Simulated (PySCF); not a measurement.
# GeMe4: NMR shifts in solvents, part 2 of 2

PySCF 2.14.0. Atoms count from 0. Earlier steps stand in the parts before.

## Step 8: Nuclear shieldings: PBE0/pcSseg-1 in cyclohexane

The job: settings as JSON, then the geometry in Å.

```
{"job": {"kind": "nmr", "xc": "PBE0", "basis": "pcSseg-1", "solvent": "cyclohexane", "pop": false}, "charge": 0, "multiplicity": 1}
C     -0.264513    -1.042227    -1.637921
Ge    -0.005205     0.000655    -0.002402
C     -0.080273     1.910605    -0.425966
C     -1.406721    -0.441028     1.290802
C      1.744758    -0.422405     0.767391
H     -1.238815    -0.816242    -2.097083
H     -0.228130    -2.120785    -1.421820
H      0.522757    -0.812537    -2.371976
H      0.068345     2.515765     0.481256
H     -1.055143     2.177723    -0.861301
H      0.704437     2.178368    -1.149763
H     -2.402778    -0.210111     0.883632
H     -1.378605    -1.511599     1.544485
H     -1.272704     0.135419     2.218766
H      1.817472    -1.493986     1.007612
H      2.551157    -0.172833     0.061172
H      1.909969     0.149277     1.693297
```

Method: GIAO PBE0/pcSseg-1 NMR shielding, non-relativistic, IEF-PCM cyclohexane.

Standard output:

```text
coarse grid: 57800 points
cycle   1  E = -2235.8660339596  dE = -7.046e-01  |g| = 9.833e-01  |ddm| = 3.507e+00
cycle   2  E = -2235.8319362694  dE =  3.410e-02  |g| = 1.027e+00  |ddm| = 1.049e+00
cycle   3  E = -2235.9757126654  dE = -1.438e-01  |g| = 6.573e-02  |ddm| = 6.156e-01
cycle   4  E = -2235.9762147719  dE = -5.021e-04  |g| = 1.742e-02  |ddm| = 5.378e-02
cycle   5  E = -2235.9762805869  dE = -6.581e-05  |g| = 2.189e-03  |ddm| = 1.690e-02
cycle   6  E = -2235.9762816135  dE = -1.027e-06  |g| = 6.330e-04  |ddm| = 2.481e-03
final grid: 122336 points
cycle   7  E = -2235.9762754742  dE = -7.891e-08  |g| = 6.368e-04  |ddm| = 2.374e-03
cycle   8  E = -2235.9762754648  dE =  9.418e-09  |g| = 7.998e-04  |ddm| = 1.350e-03
cycle   9  E = -2235.9762755716  dE = -1.068e-07  |g| = 8.553e-05  |ddm| = 6.066e-04
cycle  10  E = -2235.9762755728  dE = -1.205e-09  |g| = 1.932e-06  |ddm| = 7.568e-05
cycle  11  E = -2235.9762755728  dE = -7.276e-12  |g| = 1.749e-06  |ddm| = 5.504e-06
converged SCF energy = -2235.9762755728

GIAO shielding tensors (ppm)
atom      isotropic    diamagn.    paramagn.     s11        s22        s33       span
  0 C      185.778     252.360     -66.583    182.446    182.550    192.337      9.891
  1 Ge    1329.883    2757.176   -1427.293   1328.503   1330.251   1330.895      2.392
  2 C      185.730     252.359     -66.628    182.402    182.465    192.323      9.921
  3 C      185.775     252.359     -66.584    182.441    182.551    192.334      9.893
  4 C      185.666     252.372     -66.706    182.288    182.401    192.309     10.021
  5 H       31.165      30.774       0.391     26.155     28.208     39.133     12.978
  6 H       31.171      30.793       0.378     26.158     28.231     39.126     12.968
  7 H       31.174      30.803       0.371     26.162     28.252     39.110     12.948
  8 H       31.173      30.802       0.370     26.163     28.241     39.114     12.951
  9 H       31.168      30.779       0.389     26.160     28.208     39.134     12.974
 10 H       31.175      30.806       0.369     26.167     28.247     39.111     12.944
 11 H       31.164      30.771       0.392     26.151     28.208     39.132     12.981
 12 H       31.169      30.793       0.377     26.158     28.233     39.117     12.959
 13 H       31.175      30.802       0.373     26.162     28.249     39.114     12.952
 14 H       31.172      30.808       0.364     26.171     28.224     39.120     12.949
 15 H       31.177      30.818       0.360     26.173     28.240     39.119     12.945
 16 H       31.176      30.818       0.357     26.173     28.242     39.112     12.940
```

Wall time 16 s (1 thread, shared host).

Key values: δ C0 -0.9, Ge1 0, H5 0.09 ppm (means over like atoms).

## Step 9: NMR shieldings: PBE0/pcSseg-1 in tetrahydrofuran

Same as in step 8 but for these lines:

```diff
@@ -1,2 +1,2 @@
-{"job": {"kind": "nmr", "xc": "PBE0", "basis": "pcSseg-1", "solvent": "cyclohexane", "pop": false}, "charge": 0, "multiplicity": 1}
+{"job": {"kind": "nmr", "xc": "PBE0", "basis": "pcSseg-1", "solvent": "tetrahydrofuran", "pop": false}, "charge": 0, "multiplicity": 1}
 C     -0.264513    -1.042227    -1.637921
```

Method: GIAO PBE0/pcSseg-1 NMR shielding, non-relativistic, IEF-PCM tetrahydrofuran.

Standard output:

```text
coarse grid: 57800 points
cycle   1  E = -2235.8675687713  dE = -7.059e-01  |g| = 9.823e-01  |ddm| = 3.507e+00
cycle   2  E = -2235.8346148628  dE =  3.295e-02  |g| = 1.024e+00  |ddm| = 1.038e+00
cycle   3  E = -2235.9765374534  dE = -1.419e-01  |g| = 6.603e-02  |ddm| = 6.098e-01
cycle   4  E = -2235.9770306018  dE = -4.931e-04  |g| = 1.778e-02  |ddm| = 5.393e-02
cycle   5  E = -2235.9770975605  dE = -6.696e-05  |g| = 2.165e-03  |ddm| = 1.656e-02
cycle   6  E = -2235.9770986053  dE = -1.045e-06  |g| = 6.051e-04  |ddm| = 2.607e-03
final grid: 122336 points
cycle   7  E = -2235.9770924608  dE = -8.120e-08  |g| = 6.141e-04  |ddm| = 2.327e-03
cycle   8  E = -2235.9770924529  dE =  7.888e-09  |g| = 7.799e-04  |ddm| = 1.264e-03
cycle   9  E = -2235.9770925472  dE = -9.430e-08  |g| = 7.544e-05  |ddm| = 5.610e-04
cycle  10  E = -2235.9770925483  dE = -1.103e-09  |g| = 1.830e-06  |ddm| = 7.343e-05
cycle  11  E = -2235.9770925483  dE = -3.638e-12  |g| = 1.525e-06  |ddm| = 5.751e-06
converged SCF energy = -2235.9770925483

GIAO shielding tensors (ppm)
atom      isotropic    diamagn.    paramagn.     s11        s22        s33       span
  0 C      186.218     252.675     -66.457    182.848    182.949    192.856     10.008
  1 Ge    1329.396    2757.044   -1427.648   1328.007   1329.767   1330.415      2.409
  2 C      186.173     252.675     -66.503    182.805    182.867    192.846     10.040
  3 C      186.217     252.674     -66.458    182.843    182.951    192.856     10.013
  4 C      186.111     252.691     -66.580    182.694    182.806    192.833     10.140
  5 H       31.154      30.805       0.350     26.120     28.202     39.141     13.020
  6 H       31.160      30.823       0.337     26.122     28.224     39.133     13.011
  7 H       31.163      30.834       0.329     26.126     28.245     39.117     12.991
  8 H       31.161      30.834       0.328     26.128     28.235     39.121     12.994
  9 H       31.156      30.809       0.347     26.125     28.202     39.142     13.016
 10 H       31.164      30.837       0.327     26.132     28.240     39.119     12.987
 11 H       31.152      30.802       0.351     26.116     28.201     39.140     13.024
 12 H       31.158      30.823       0.335     26.123     28.226     39.125     13.002
 13 H       31.163      30.832       0.331     26.126     28.242     39.121     12.995
 14 H       31.161      30.840       0.321     26.136     28.219     39.128     12.992
 15 H       31.166      30.850       0.317     26.139     28.234     39.126     12.988
 16 H       31.164      30.850       0.314     26.138     28.236     39.120     12.982
```

Wall time 17 s (1 thread, shared host).

Key values: δ C0 -0.9, Ge1 0, H5 0.08 ppm (means over like atoms).

## Step 10: NMR shieldings: PBE0/pcSseg-1 in acetone

Same as in step 9 but for these lines:

```diff
@@ -1,2 +1,2 @@
-{"job": {"kind": "nmr", "xc": "PBE0", "basis": "pcSseg-1", "solvent": "tetrahydrofuran", "pop": false}, "charge": 0, "multiplicity": 1}
+{"job": {"kind": "nmr", "xc": "PBE0", "basis": "pcSseg-1", "solvent": "acetone", "pop": false}, "charge": 0, "multiplicity": 1}
 C     -0.264513    -1.042227    -1.637921
```

With the program's defaults for keys left out, this is: GIAO PBE0/pcSseg-1 NMR shielding, non-relativistic, IEF-PCM acetone.

Standard output:

```text
coarse grid: 57800 points
cycle   1  E = -2235.8680335266  dE = -7.063e-01  |g| = 9.820e-01  |ddm| = 3.507e+00
cycle   2  E = -2235.8354270820  dE =  3.261e-02  |g| = 1.023e+00  |ddm| = 1.035e+00
cycle   3  E = -2235.9767960094  dE = -1.414e-01  |g| = 6.612e-02  |ddm| = 6.081e-01
cycle   4  E = -2235.9772865523  dE = -4.905e-04  |g| = 1.787e-02  |ddm| = 5.403e-02
cycle   5  E = -2235.9773537594  dE = -6.721e-05  |g| = 2.159e-03  |ddm| = 1.646e-02
cycle   6  E = -2235.9773548123  dE = -1.053e-06  |g| = 5.970e-04  |ddm| = 2.649e-03
final grid: 122336 points
cycle   7  E = -2235.9773486661  dE = -8.176e-08  |g| = 6.078e-04  |ddm| = 2.314e-03
cycle   8  E = -2235.9773486585  dE =  7.578e-09  |g| = 7.744e-04  |ddm| = 1.240e-03
cycle   9  E = -2235.9773487494  dE = -9.084e-08  |g| = 7.248e-05  |ddm| = 5.482e-04
cycle  10  E = -2235.9773487505  dE = -1.072e-09  |g| = 1.817e-06  |ddm| = 7.263e-05
cycle  11  E = -2235.9773487505  dE =  1.364e-12  |g| = 1.463e-06  |ddm| = 5.938e-06
converged SCF energy = -2235.9773487505

GIAO shielding tensors (ppm)
atom      isotropic    diamagn.    paramagn.     s11        s22        s33       span
  0 C      186.357     252.775     -66.418    182.973    183.074    193.024     10.051
  1 Ge    1329.240    2757.000   -1427.760   1327.846   1329.613   1330.262      2.415
  2 C      186.313     252.777     -66.464    182.931    182.992    193.016     10.084
  3 C      186.357     252.775     -66.419    182.969    183.076    193.025     10.056
  4 C      186.252     252.793     -66.541    182.821    182.933    193.004     10.183
  5 H       31.151      30.815       0.336     26.110     28.200     39.143     13.033
  6 H       31.156      30.833       0.323     26.112     28.223     39.135     13.024
  7 H       31.159      30.844       0.315     26.115     28.243     39.119     13.004
  8 H       31.158      30.844       0.314     26.117     28.234     39.124     13.007
  9 H       31.153      30.819       0.334     26.114     28.200     39.144     13.030
 10 H       31.160      30.847       0.313     26.121     28.239     39.121     13.000
 11 H       31.149      30.812       0.337     26.105     28.200     39.142     13.037
 12 H       31.155      30.833       0.321     26.112     28.225     39.127     13.015
 13 H       31.159      30.843       0.317     26.115     28.240     39.123     13.008
 14 H       31.158      30.851       0.307     26.126     28.217     39.130     13.005
 15 H       31.163      30.860       0.303     26.128     28.233     39.129     13.001
 16 H       31.161      30.861       0.300     26.127     28.234     39.122     12.995
```

Wall time 16 s (1 thread, shared host).

This run: δ C0 -0.9, Ge1 0, H5 0.08 ppm (means over like atoms).

## Step 11: NMR shieldings: PBE0/pcSseg-1 in dichloromethane

Same as in step 10 but for these lines:

```diff
@@ -1,2 +1,2 @@
-{"job": {"kind": "nmr", "xc": "PBE0", "basis": "pcSseg-1", "solvent": "acetone", "pop": false}, "charge": 0, "multiplicity": 1}
+{"job": {"kind": "nmr", "xc": "PBE0", "basis": "pcSseg-1", "solvent": "dichloromethane", "pop": false}, "charge": 0, "multiplicity": 1}
 C     -0.264513    -1.042227    -1.637921
```

Method: GIAO PBE0/pcSseg-1 NMR shielding, non-relativistic, IEF-PCM dichloromethane.

Standard output:

```text
coarse grid: 57800 points
cycle   1  E = -2235.8676869062  dE = -7.060e-01  |g| = 9.822e-01  |ddm| = 3.507e+00
cycle   2  E = -2235.8348212705  dE =  3.287e-02  |g| = 1.024e+00  |ddm| = 1.037e+00
cycle   3  E = -2235.9766027763  dE = -1.418e-01  |g| = 6.606e-02  |ddm| = 6.093e-01
cycle   4  E = -2235.9770952577  dE = -4.925e-04  |g| = 1.780e-02  |ddm| = 5.395e-02
cycle   5  E = -2235.9771622826  dE = -6.702e-05  |g| = 2.163e-03  |ddm| = 1.653e-02
cycle   6  E = -2235.9771633294  dE = -1.047e-06  |g| = 6.030e-04  |ddm| = 2.617e-03
final grid: 122336 points
cycle   7  E = -2235.9771571845  dE = -8.134e-08  |g| = 6.125e-04  |ddm| = 2.324e-03
cycle   8  E = -2235.9771571767  dE =  7.792e-09  |g| = 7.785e-04  |ddm| = 1.258e-03
cycle   9  E = -2235.9771572701  dE = -9.339e-08  |g| = 7.468e-05  |ddm| = 5.577e-04
cycle  10  E = -2235.9771572712  dE = -1.089e-09  |g| = 1.825e-06  |ddm| = 7.323e-05
cycle  11  E = -2235.9771572712  dE = -1.592e-11  |g| = 1.509e-06  |ddm| = 5.791e-06
converged SCF energy = -2235.9771572712

GIAO shielding tensors (ppm)
atom      isotropic    diamagn.    paramagn.     s11        s22        s33       span
  0 C      186.253     252.700     -66.447    182.880    182.981    192.898     10.019
  1 Ge    1329.357    2757.033   -1427.676   1327.966   1329.728   1330.377      2.410
  2 C      186.208     252.701     -66.493    182.837    182.898    192.888     10.051
  3 C      186.252     252.700     -66.448    182.875    182.983    192.898     10.023
  4 C      186.147     252.717     -66.570    182.726    182.838    192.876     10.150
  5 H       31.154      30.807       0.346     26.118     28.201     39.142     13.024
  6 H       31.159      30.826       0.333     26.120     28.224     39.134     13.014
  7 H       31.162      30.836       0.326     26.124     28.245     39.117     12.994
  8 H       31.161      30.836       0.324     26.125     28.235     39.122     12.997
  9 H       31.155      30.812       0.344     26.122     28.202     39.142     13.020
 10 H       31.163      30.839       0.324     26.129     28.240     39.119     12.990
 11 H       31.151      30.804       0.347     26.113     28.201     39.140     13.027
 12 H       31.157      30.826       0.331     26.120     28.226     39.125     13.005
 13 H       31.162      30.835       0.327     26.123     28.242     39.122     12.999
 14 H       31.160      30.843       0.318     26.134     28.218     39.129     12.995
 15 H       31.166      30.852       0.313     26.136     28.234     39.127     12.991
 16 H       31.164      30.853       0.311     26.135     28.236     39.120     12.985
```

Run time: 18 s. Hardware: 1 thread, shared host.

In short: δ C0 -0.9, Ge1 0, H5 0.08 ppm (means over like atoms).

## Step 12: NMR shieldings: WP04/pcSseg-1 in chloroform

Same as in step 11 but for these lines:

```diff
@@ -1,2 +1,2 @@
-{"job": {"kind": "nmr", "xc": "PBE0", "basis": "pcSseg-1", "solvent": "dichloromethane", "pop": false}, "charge": 0, "multiplicity": 1}
+{"job": {"kind": "nmr", "xc": "WP04", "basis": "pcSseg-1", "solvent": "chloroform", "pop": false}, "charge": 0, "multiplicity": 1}
 C     -0.264513    -1.042227    -1.637921
```

Level: GIAO WP04/pcSseg-1 NMR shielding, non-relativistic, IEF-PCM chloroform.

Standard output:

```text
coarse grid: 57800 points
cycle   1  E = -2251.8795206841  dE = -7.061e-01  |g| = 9.331e-01  |ddm| = 3.646e+00
cycle   2  E = -2251.7666648496  dE =  1.129e-01  |g| = 1.111e+00  |ddm| = 1.491e+00
cycle   3  E = -2252.0745594380  dE = -3.079e-01  |g| = 7.601e-02  |ddm| = 8.792e-01
cycle   4  E = -2252.0748914004  dE = -3.320e-04  |g| = 4.009e-02  |ddm| = 4.916e-02
cycle   5  E = -2252.0750809310  dE = -1.895e-04  |g| = 1.867e-03  |ddm| = 2.391e-02
cycle   6  E = -2252.0750817000  dE = -7.690e-07  |g| = 9.930e-04  |ddm| = 3.772e-03
final grid: 122336 points
cycle   7  E = -2252.0750445517  dE = -1.642e-07  |g| = 1.322e-03  |ddm| = 4.368e-03
cycle   8  E = -2252.0750444336  dE =  1.181e-07  |g| = 1.807e-03  |ddm| = 2.828e-03
cycle   9  E = -2252.0750448533  dE = -4.196e-07  |g| = 1.068e-04  |ddm| = 1.368e-03
cycle  10  E = -2252.0750448566  dE = -3.392e-09  |g| = 1.430e-05  |ddm| = 1.449e-04
cycle  11  E = -2252.0750448567  dE = -4.093e-11  |g| = 4.571e-06  |ddm| = 1.419e-05
converged SCF energy = -2252.0750448567

GIAO shielding tensors (ppm)
atom      isotropic    diamagn.    paramagn.     s11        s22        s33       span
  0 C      172.196     254.461     -82.264    168.544    168.626    179.418     10.874
  1 Ge    1275.846    2763.410   -1487.564   1274.616   1276.190   1276.732      2.117
  2 C      172.159     254.472     -82.313    168.507    168.564    179.406     10.899
  3 C      172.190     254.469     -82.279    168.538    168.613    179.417     10.878
  4 C      172.115     254.496     -82.382    168.431    168.519    179.394     10.962
  5 H       31.422      31.578      -0.155     26.928     28.712     38.626     11.698
  6 H       31.427      31.602      -0.176     26.928     28.733     38.619     11.691
  7 H       31.430      31.615      -0.185     26.931     28.751     38.606     11.675
  8 H       31.429      31.617      -0.188     26.934     28.743     38.610     11.676
  9 H       31.424      31.584      -0.160     26.933     28.713     38.627     11.694
 10 H       31.430      31.620      -0.189     26.937     28.747     38.607     11.671
 11 H       31.421      31.576      -0.156     26.924     28.712     38.625     11.701
 12 H       31.425      31.604      -0.179     26.929     28.735     38.612     11.682
 13 H       31.429      31.615      -0.186     26.931     28.749     38.609     11.678
 14 H       31.429      31.623      -0.194     26.942     28.728     38.616     11.674
 15 H       31.433      31.635      -0.201     26.943     28.743     38.614     11.671
 16 H       31.432      31.637      -0.205     26.943     28.744     38.609     11.666
```

It took 17 s on 1 thread, shared host.

Key values: δ C0 1.0, Ge1 0, H5 0.12 ppm (means over like atoms).

## Step 13: Shielding tensors: wB97X-D/pcSseg-1 in chloroform

Same as in step 12 but for these lines:

```diff
@@ -1,2 +1,2 @@
-{"job": {"kind": "nmr", "xc": "WP04", "basis": "pcSseg-1", "solvent": "chloroform", "pop": false}, "charge": 0, "multiplicity": 1}
+{"job": {"kind": "nmr", "xc": "wB97X-D", "basis": "pcSseg-1", "solvent": "chloroform", "pop": false}, "charge": 0, "multiplicity": 1}
 C     -0.264513    -1.042227    -1.637921
```

Method: GIAO wB97X-D/pcSseg-1 NMR shielding, non-relativistic, IEF-PCM chloroform.

Standard output:

```text
coarse grid: 57800 points
cycle   1  E = -2236.4002737400  dE = -6.291e-01  |g| = 8.565e-01  |ddm| = 3.461e+00
cycle   2  E = -2236.4155154226  dE = -1.524e-02  |g| = 7.414e-01  |ddm| = 6.947e-01
cycle   3  E = -2236.4654482292  dE = -4.993e-02  |g| = 6.375e-02  |ddm| = 3.591e-01
cycle   4  E = -2236.4657546990  dE = -3.065e-04  |g| = 1.799e-02  |ddm| = 4.677e-02
cycle   5  E = -2236.4658292874  dE = -7.459e-05  |g| = 2.332e-03  |ddm| = 1.505e-02
cycle   6  E = -2236.4658315712  dE = -2.284e-06  |g| = 2.653e-04  |ddm| = 5.902e-03
final grid: 122336 points
cycle   7  E = -2236.4650910513  dE = -1.871e-06  |g| = 4.920e-04  |ddm| = 2.646e-03
cycle   8  E = -2236.4650911047  dE = -5.342e-08  |g| = 3.091e-04  |ddm| = 7.395e-04
cycle   9  E = -2236.4650911259  dE = -2.118e-08  |g| = 5.225e-05  |ddm| = 2.205e-04
cycle  10  E = -2236.4650911270  dE = -1.120e-09  |g| = 1.195e-05  |ddm| = 9.159e-05
cycle  11  E = -2236.4650911270  dE = -3.365e-11  |g| = 5.631e-06  |ddm| = 2.143e-05
converged SCF energy = -2236.4650911270

GIAO shielding tensors (ppm)
atom      isotropic    diamagn.    paramagn.     s11        s22        s33       span
  0 C      186.495     252.671     -66.176    183.593    183.697    192.196      8.602
  1 Ge    1329.155    2756.940   -1427.786   1327.825   1329.496   1330.143      2.318
  2 C      186.453     252.665     -66.212    183.557    183.619    192.183      8.626
  3 C      186.498     252.660     -66.163    183.596    183.704    192.193      8.597
  4 C      186.392     252.687     -66.295    183.448    183.556    192.172      8.725
  5 H       31.284      30.934       0.351     26.280     28.348     39.225     12.945
  6 H       31.289      30.954       0.336     26.281     28.370     39.217     12.935
  7 H       31.293      30.967       0.326     26.287     28.392     39.200     12.913
  8 H       31.292      30.965       0.327     26.288     28.382     39.206     12.918
  9 H       31.286      30.938       0.348     26.285     28.349     39.225     12.941
 10 H       31.294      30.967       0.326     26.291     28.386     39.203     12.911
 11 H       31.282      30.929       0.354     26.275     28.348     39.224     12.948
 12 H       31.287      30.951       0.336     26.281     28.372     39.208     12.927
 13 H       31.294      30.963       0.330     26.286     28.389     39.206     12.920
 14 H       31.291      30.971       0.320     26.295     28.364     39.212     12.916
 15 H       31.296      30.982       0.314     26.298     28.380     39.209     12.911
 16 H       31.295      30.984       0.311     26.298     28.383     39.204     12.907
```

It took 21 s on 1 thread, shared host.

In short: δ C0 -1.2, Ge1 0, H5 0.07 ppm (means over like atoms).

## Step 14: Side by side: NMR shifts

Isotropic shieldings (ppm), means over like atoms, with basis size and wall time:

| run | C0 | H5 | Ge1 | functions | time |
| --- | --- | --- | --- | --- | --- |
| PBE0/pcSseg-1 in chloroform | 186.1 | 31.16 | 1330 | 169 | 17 s |
| PBE0/pcSseg-1 in dimethylsulfoxide | 186.4 | 31.16 | 1329 | 169 | 18 s |
| PBE0/pcSseg-1 in water | 186.4 | 31.16 | 1329 | 169 | 19 s |
| PBE0/pcSseg-1 in acetonitrile | 186.4 | 31.16 | 1329 | 169 | 19 s |
| PBE0/pcSseg-1 in benzene | 185.8 | 31.17 | 1330 | 169 | 18 s |
| PBE0/pcSseg-1 in methanol | 186.4 | 31.16 | 1329 | 169 | 18 s |
| PBE0/pcSseg-1 in cyclohexane | 185.7 | 31.17 | 1330 | 169 | 16 s |
| PBE0/pcSseg-1 in tetrahydrofuran | 186.2 | 31.16 | 1329 | 169 | 17 s |
| PBE0/pcSseg-1 in acetone | 186.3 | 31.16 | 1329 | 169 | 16 s |
| PBE0/pcSseg-1 in dichloromethane | 186.2 | 31.16 | 1329 | 169 | 18 s |
| WP04/pcSseg-1 in chloroform | 172.2 | 31.43 | 1276 | 169 | 17 s |
| wB97X-D/pcSseg-1 in chloroform | 186.5 | 31.29 | 1329 | 169 | 21 s |

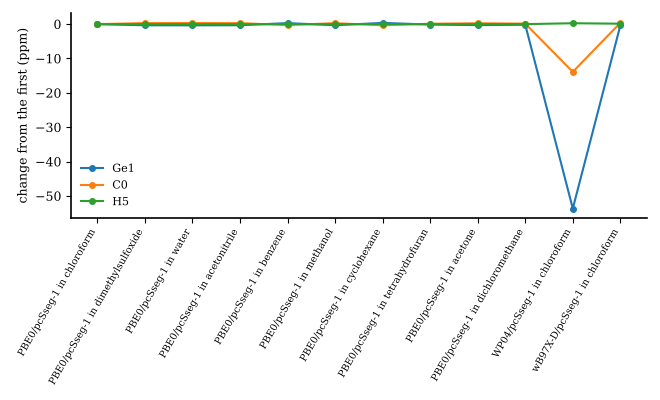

How the tabulated atoms move from run to run.

## Step 15: Summary of results

The summary covers parts 1 to 2.

```
                                                                           quantity             value
13C shifts against TMS (PBE0/pcSseg-1, chloroform, means over atoms taken as alike)          -0.9 ppm
 1H shifts against TMS (PBE0/pcSseg-1, chloroform, means over atoms taken as alike)          0.08 ppm
                                       shieldings of Ge (PBE0/pcSseg-1, chloroform)    Ge1 1329.5 ppm
                                 range of the shielding of Ge1 (PBE0/pcSseg-1 runs)  1329 to 1330 ppm
```

In words: At one level, PBE0/pcSseg-1: Across the 10 runs the shielding of Ge1 moves most, between 1329 (PBE0/pcSseg-1 in water) and 1330 ppm (PBE0/pcSseg-1 in cyclohexane). Spin-orbit coupling is left out, which matters for shieldings and couplings at and beside the heavy atoms.
